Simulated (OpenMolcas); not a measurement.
Single-point calculation, with input and output: BHCl

- system: BHCl, multiplicity 2, SMILES [BH]Cl
- method: CASPT2/STO-3G (OpenMolcas 26.06)

The geometry comes from this level: GFN2-xTB.

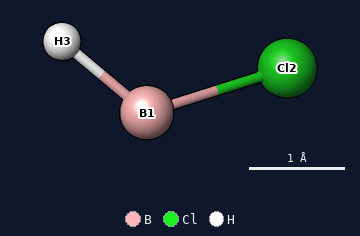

**Figure 1.** The input geometry (ball-and-stick view, seen at a tilt; atoms are numbered from 1 in the order of the input). Bond lengths as drawn: B–Cl 1.66 Å and B–H 1.17 Å.

**Key numbers**

- outcome: converged
- total energy: −479.502142 hartree
- CASSCF energy: −479.472755 hartree
- basis functions: 15
- hardware: 1 thread of Arm Neoverse V1, 112 GiB of memory available, shared host
- wall time: 1.7 s
- peak memory: 0.37 GiB

**Input file**
```
&gateway
  baslib=$CurrDir
  coord=coord.xyz
  basis=STO-3G
  group=NoSym

&seward

&rasscf
  fileorb=$CurrDir/step2.RasOrb
  spin=2
  nactel=3 0 0
  inactive=10
  ras2=3
  orblisting=Nothing
  orbappear=Compact

&caspt2
  imaginary=0.1
  frozen=6
```

**File coord.xyz**
```
3

B      0.065510    -0.473360    -0.022510
Cl     0.900690     0.828710     0.585190
H     -0.966200    -0.355340    -0.562680
```

Launched with:
```bash
export MOLCAS_MEM=1860
pymolcas step3.input > step3.log
```

**The program's output**
```
--- Start Module: gateway ---

                                              &GATEWAY

                       available to each process: 1.9 GB of memory, 1 thread

 Basis Set     1 Label: B.STO-3G
 Basis set is read from library:.
 basistype.tbl is not found

 Basis Set     2 Label: CL.STO-3G
 Basis set is read from library:.
 basistype.tbl is not found

 Basis Set     3 Label: H.STO-3G
 Basis set is read from library:.
 basistype.tbl is not found

++    Symmetry information:
      ---------------------

                    Character Table for C1

                             E
                    a        1  x, y, xy, Rz, z, xz, Ry, yz, Rx, I
--

++    Basis set information:
      ----------------------

      Basis set label: B.STO-3G.........

      Electronic valence basis set:
      ------------------
      Associated Effective Charge   5.000000 au
      Associated Actual Charge      5.000000 au
      Nuclear Model: Point charge

      Shell  nPrim  nBasis  Cartesian Spherical Contaminant
         s       6       2        X
         p       3       1        X

      Basis set label: CL.STO-3G.........

      Electronic valence basis set:
      ------------------
      Associated Effective Charge  17.000000 au
      Associated Actual Charge     17.000000 au
      Nuclear Model: Point charge

      Shell  nPrim  nBasis  Cartesian Spherical Contaminant
         s       9       3        X
         p       6       2        X

      Basis set label: H.STO-3G.........

      Electronic valence basis set:
      ------------------
      Associated Effective Charge   1.000000 au
      Associated Actual Charge      1.000000 au
      Nuclear Model: Point charge

      Shell  nPrim  nBasis  Cartesian Spherical Contaminant
         s       3       1        X
--

++    Molecular structure info:
      -------------------------

                    ************************************************
                    **** Cartesian Coordinates / bohr, angstrom ****
                    ************************************************

     Center  Label                x              y              z                     x              y              z
        1      B1               0.123796      -0.894521      -0.042538              0.065510      -0.473360      -0.022510
        2      CL2              1.702057       1.566035       1.105849              0.900690       0.828710       0.585190
        3      H3              -1.825853      -0.671495      -1.063311             -0.966200      -0.355340      -0.562680

                    ***************************************
                    *    InterNuclear Distances / bohr    *
                    ***************************************

               1 B1            2 CL2           3 H3
    1 B1       0.000000
    2 CL2      3.140706        0.000000
    3 H3       2.211979        4.707223        0.000000

                    *******************************************
                    *    InterNuclear Distances / angstrom    *
                    *******************************************

               1 B1            2 CL2           3 H3
    1 B1       0.000000
    2 CL2      1.661990        0.000000
    3 H3       1.170529        2.490955        0.000000
--

            Nuclear Potential Energy             32.93586727 au

--- Stop Module: gateway /rc=_RC_ALL_IS_WELL_ ---

--- Start Module: seward ---

                                              &SEWARD

                       available to each process: 1.9 GB of memory, 1 thread

               SEWARD will generate:
                  Multipole Moment integrals up to order  2
                  Kinetic Energy integrals
                  Nuclear Attraction integrals (point charge)
                  One-Electron Hamiltonian integrals
                  Velocity integrals
                  Orbital angular momentum around (  1.2566   0.9415   0.7902 )
                  Velocity quadrupole around (  1.2566   0.9415   0.7902 )
                  Two-Electron Repulsion integrals

                   Integrals are discarded if absolute value <: 1.00E-14
                   Integral cutoff threshold is set to       <: 1.00E-16

            Nuclear Potential Energy             32.93586727 au

      Basis set specifications :
      Symmetry species         a
      Basis functions           15

--- Stop Module: seward /rc=_RC_ALL_IS_WELL_ ---

--- Start Module: rasscf ---

                                              &RASSCF

                       available to each process: 1.9 GB of memory, 1 thread

      Header of the ONEINT file:
      --------------------------

      OrdInt status: non-squared

      Cartesian coordinates in angstrom:
      -----------------------------------------------------
      No.  Label        X            Y            Z
      -----------------------------------------------------
       1   B1         0.06551000  -0.47336000  -0.02251000
       2   CL2        0.90069000   0.82871000   0.58519000
       3   H3        -0.96620000  -0.35534000  -0.56268000
      -----------------------------------------------------
      Nuclear repulsion energy =   32.93586727

++    Wave function specifications:
      -----------------------------

      Number of closed shell electrons          20
      Number of electrons in active shells       3
      Max number of holes in RAS1 space          0
      Max nr of electrons in RAS3 space          0
      Number of inactive orbitals               10
      Number of active orbitals                  3
      Number of secondary orbitals               2
      Spin quantum number                      0.5
      State symmetry                             1
--

++    Orbital specifications:
      -----------------------

      Symmetry species                           1
                                                 a
      Frozen orbitals                            0
      Inactive orbitals                         10
      Active orbitals                            3
      RAS1 orbitals                              0
      RAS2 orbitals                              3
      RAS3 orbitals                              0
      Secondary orbitals                         2
      Deleted orbitals                           0
      Number of basis functions                 15
--

++    CI expansion specifications:
      ----------------------------

      Number of CSFs                             8
      Number of determinants                     9
      Number of root(s) required                 1
      Root chosen for geometry opt.              1
      CI root used                               1

      highest root included in the CI            1
      max. size of the explicit Hamiltonian      8
--

++    Optimization specifications:
      ----------------------------

      RASSCF algorithm: Conventional
      Maximum number of macro iterations       200
      Maximum number of SX iterations          100
      Threshold for RASSCF energy            1.000E-08
      Threshold for max MO rotation          1.000E-01
      Threshold for max BLB element          1.000E-04
      Level shift parameter                  5.000E-01
      Make Quasi-Newton update
--

      The MO-coefficients are taken from the file:
      step2.RasOrb
      Title: RASSCF average (pseudo-natural) orbitals

      Total molecular charge    0.00

      ************************************************************************************************************************
      *                                            Wave function control section                                             *
      ************************************************************************************************************************

                                         RASSCF iterations: Energy and convergence statistics
                                         ----------------------------------------------------

          iter iter root      energy       change     param      element    value   shift minimum  type update hh:mm:ss
 Nr of preliminary CI iterations:   1
        1   1    3    1  -479.47275548    0.00E+00  -7.40E-06   10  13 1  2.19E-06   0.08   0.00    SX    NO    0:00:00
        2   1    3    1  -479.47275548   -1.52E-11  -3.86E-06   10  13 1  9.09E-07   0.08   0.00    SX    NO    0:00:00
        3   1    2    1  -479.47275548   -2.33E-12  -2.03E-06   10  13 1  4.36E-07   0.08   0.00    SX    NO    0:00:00
        4   1    2    1  -479.47275548   -5.68E-14  -1.04E-06   10  13 1  2.04E-07   0.08   0.00    SX    NO    0:00:00
      Convergence after  4 iterations
        5   1    2    1  -479.47275548   -2.84E-13  -1.04E-06   10  13 1  9.88E-08   0.08   0.00    SX    NO    0:00:00

      ************************************************************************************************************************
                                                      Wave function printout:
                       occupation of active orbitals, and spin coupling of open shells (u,d: Spin up or down)
      ************************************************************************************************************************

      Note: transformation to natural orbitals
      has been made, which may change the order of the CSFs.

      printout of CI-coefficients larger than  0.05 for root  1
      energy=    -479.472755
      conf/sym  111     Coeff  Weight
             1  2u0   0.99764 0.99528
             7  u02  -0.05179 0.00268

      Natural orbitals and occupation numbers for root  1
      sym 1:   1.993250   0.997323   0.009426

      ************************************************************************************************************************
      *                                                    Final results                                                     *
      ************************************************************************************************************************

++    Final optimization conditions:
      ------------------------------

      Average CI energy                            -479.47275548
      RASSCF energy for state  1                   -479.47275548
      Super-CI energy                                -0.00000000
      RASSCF energy change                           -0.00000000
      Max change in MO coefficients               7.681E-07
      Max non-diagonal density matrix element    -1.044E-06
      Maximum BLB matrix element                  9.883E-08
      (orbital pair  10,  13 in symmetry   1)
      Norm of electronic gradient            1.548E-07
--

      Final state energy(ies):
      ------------------------

::    RASSCF root number  1 Total energy:   -479.47275548
      Von Neumann Entropy (Root   1) =  0.54188

      Mulliken population analysis for root number:  1
      -----------------------------------------------

++    Molecular charges:
      ------------------

      Mulliken charges per centre
      ---------------------------

                B1      CL2     H3
      Total    4.7567 17.2036  1.0398

      N-E      0.2433 -0.2036 -0.0398

      Total electronic charge=   23.000000

      Total            charge=   -0.000000
--

      Expectation values of various properties for root number:  1
      -----------------------------------------------------------

++    Molecular properties:
      ---------------------

      Charge (e):
                      =   -0.0000
      Dipole Moment (debye):
      Origin of the operator (angstrom)=    0.6650    0.4982    0.4182
                   X= -5.9909E-01               Y= -1.0049E+00               Z= -4.4456E-01           Total=  1.2516E+00
      Quadrupole Moment (debye*angstrom):
      Origin of the operator (angstrom)=    0.6650    0.4982    0.4182
                  XX= -1.7622E+01              XY= -2.6216E-03              XZ= -7.1468E-01              YY= -1.7663E+01
                  YZ= -1.6848E-01              ZZ= -1.6698E+01
      In traceless form (debye*angstrom)
                  XX= -4.4160E-01              XY= -3.9324E-03              XZ= -1.0720E+00              YY= -5.0326E-01
                  YZ= -2.5272E-01              ZZ=  9.4486E-01
--

      Mulliken spin population analysis for root number:  1
      ---------------------------------------------------

++    Molecular charges:
      ------------------

      Mulliken spin population per centre
      ---------------------------

                B1      CL2     H3
      Total    0.9279  0.0500  0.0221

      Total electronic spin=    1.000000
--

      Average orbitals are written to the RASORB file
      Natural orbitals for root   1 are written to the RASORB.1 file
      Spin density orbitals for root   1 are written to the SPDORB.1 file

--- Stop Module: rasscf /rc=_RC_ALL_IS_WELL_ ---

--- Start Module: caspt2 ---

                                              &CASPT2

                       available to each process: 1.9 GB of memory, 1 thread

 ###############################################################################
 ###    WARNING: User changed nr of frozen orbitals.                         ###
 ###############################################################################

++    Wave function specifications:
      -----------------------------

      Number of closed shell electrons           8
      Number of electrons in active shells       3
      Max number of holes in RAS1 space          0
      Max number of electrons in RAS3 space      0
      Number of inactive orbitals                4
      Number of active orbitals                  3
      Number of secondary orbitals               2
      Spin quantum number                      0.5
      State symmetry                             1
      Number of CSFs                             8
      Number of CASSCF root(s) available         1
      CASPT2 state passed to geometry opt.       1
      A file JOBMIX will be created
      This is a CASSCF or RASSCF reference function
--

++    Orbital specifications:
      -----------------------

      Symmetry species                           1
                                                 a
      Frozen orbitals                            6
      Inactive orbitals                          4
      Active orbitals                            3
      Secondary orbitals                         2
      Deleted orbitals                           0
      Number of basis functions                 15
--

++    CASPT2 specifications:
      ----------------------

      Type of calculation                        SS-CASPT2
      Fock operator                              state-specific
      IPEA shift                                 0.25
      Real shift                                 0.00
      Imaginary shift                            0.10
      The input orbitals will be transformed to quasi-canonical
--

--------------------------------------------------------------------------------
 Estimated memory requirements:
  POLY3 :                   250248
  RHS:                      250756
  SIGMA :                   250576
  PRPCTL:                        0
 Available workspace:    232491038

++ CASPT2 computation for group   1

********************************************************************************
 Multi-State initialization phase begins for group   1
--------------------------------------------------------------------------------
********************************************************************************
 Compute H0 matrices for state    1
--------------------------------------------------------------------------------
--------------------------------------------------------------------------------
 H0 matrices have been computed.

********************************************************************************
  CASPT2 EQUATION SOLUTION
--------------------------------------------------------------------------------

  Total nr of CASPT2 parameters:
   Before reduction:         585
   After  reduction:         391

 Variance of |WF0>:       0.0636593232

 The contributions to the second order correlation energy in atomic units.
-----------------------------------------------------------------------------------------------------------------------------
  IT.      VJTU        VJTI        ATVX        AIVX        VJAI        BVAT        BJAT        BJAI        TOTAL       RNORM
-----------------------------------------------------------------------------------------------------------------------------
   1    -0.000509   -0.002376   -0.000232   -0.003010   -0.006896   -0.005315   -0.004776   -0.006124   -0.029238    0.001048
   2    -0.000510   -0.002378   -0.000234   -0.003019   -0.006903   -0.005341   -0.004789   -0.006136   -0.029310    0.000038
   3    -0.000511   -0.002378   -0.000234   -0.003019   -0.006903   -0.005341   -0.004789   -0.006136   -0.029311    0.000002
-----------------------------------------------------------------------------------------------------------------------------

  FINAL CASPT2 RESULT:

      Reference energy:        -479.4727554841
      E2 (Non-variational):      -0.0293106143
      Shift correction:          -0.0000759186
      E2 (Variational):          -0.0293865329
      Total energy:            -479.5021420170
      Residual norm:              0.0000001190
      Reference weight:           0.98585

      Contributions to the CASPT2 correlation energy
      Active & Virtual Only:         -0.0055750160
      One Inactive Excited:          -0.0083186985
      Two Inactive Excited:          -0.0154168998

++ Denominators, etc.
--------------------------------------------------------------------------------------------------------------
 Report on small energy denominators, large coefficients, and large energy contributions.
CASE  SYMM ACTIVE-MIX  NON-ACTIVE INDICES          DENOMINATOR     RHS VALUE       COEFFICIENT     CONTRIBUTION
VJTIP    1  Mu1.0002  In1.010 In1.010               1.46613683     -0.04423224      0.03003231     -0.00132840
VJAIM    1  Mu1.0002  Se1.014 In1.010 In1.008       1.74714974      0.06094988     -0.03484791     -0.00212398
BVATP    1  Mu1.0002  Se1.015 Se1.015               2.87101982     -0.08951605      0.03180005     -0.00284661
BJATP    1  Mu1.0002  In1.008 Se1.015 Se1.015       2.64625434      0.07897613     -0.03039604     -0.00240056
BJAIP    1  Se1.014 In1.008 Se1.014 In1.008         2.14028080      0.05811334     -0.02714135     -0.00157727
--

   (Skipping property calculation,
    use PROP keyword to activate)
--

  Total CASPT2 energies:
::    CASPT2 Root  1     Total energy:   -479.50214202

  A NEW JOBIPH FILE NAMED 'JOBMIX' IS PREPARED.
********************************************************************************
--- Stop Module: caspt2 /rc=_RC_ALL_IS_WELL_ ---

.##################.
.# Happy landing! #.
.##################.

    Timing: Wall=1.45 User=1.12 System=0.32
```
